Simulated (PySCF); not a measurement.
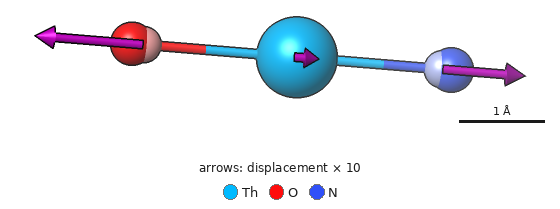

This is a relaxation of ThNO (charge −1). The starting structure is drawn faded, the final one solid; purple arrows show the displacements, magnified 10 times. The two geometries are superimposed by the best rigid fit.

A ball-and-stick model, seen at a tilt.

The calculation used PySCF, RKS PBE0, Th Stuttgart RSC 1997 with ECP60, O def2-SVP, N def2-SVP; non-relativistic Hamiltonian with scalar-relativistic core potentials; density fitting.

Input
```
mol = gto.M(atom='''
Th     0.00000    -0.00000    -0.01554
O      0.00000     0.00000     1.80926
N      0.00000    -0.00000    -1.80904''',
    basis={'Th': 'Stuttgart RSC 1997', 'O': 'def2-SVP', 'N': 'def2-SVP'},
    ecp={'Th': 'Stuttgart RSC 1997'},
    charge=-1, spin=0)
mf = dft.RKS(mol, xc='PBE0')
mf.grids.atom_grid = (50, 194)  # f atoms: at least (60, 302), unpruned
mf = mf.density_fit()  # Th AutoAux, O def2-universal-JKFIT, N def2-universal-JKFIT
mf.conv_tol = 1e-08; mf.max_cycle = 55
mf.kernel(dm0)
# quasi-Newton relaxation in Cartesian coordinates to a largest gradient under 0.00045 Eh/bohr, steps kept in the point group
```

Launched with:
```bash
OMP_NUM_THREADS=2 python run.py
```

Q: Describe the change and its energy.

A: The largest move after the best rigid fit is that of O2, 0.13 Å. Largest moves by element: O 0.13 Å, N 0.10 Å, Th 0.03 Å. Some distances before and after: Th1–O2 1.825 → 1.988 Å, Th1–N3 1.793 → 1.863 Å. The energy falls by 0.502 eV in 4 geometry steps. The largest force component goes from 5.4 to 0.0019 eV/Å. Cost: 31 s on 2 threads of Intel(R) Xeon(R) Platinum 8259CL CPU @ 2.50GHz (Skylake/Cascade Lake), with other jobs on the host, peak memory 0.61 GiB.

Limits of the set-up: the basis has no diffuse functions, which an anion needs.
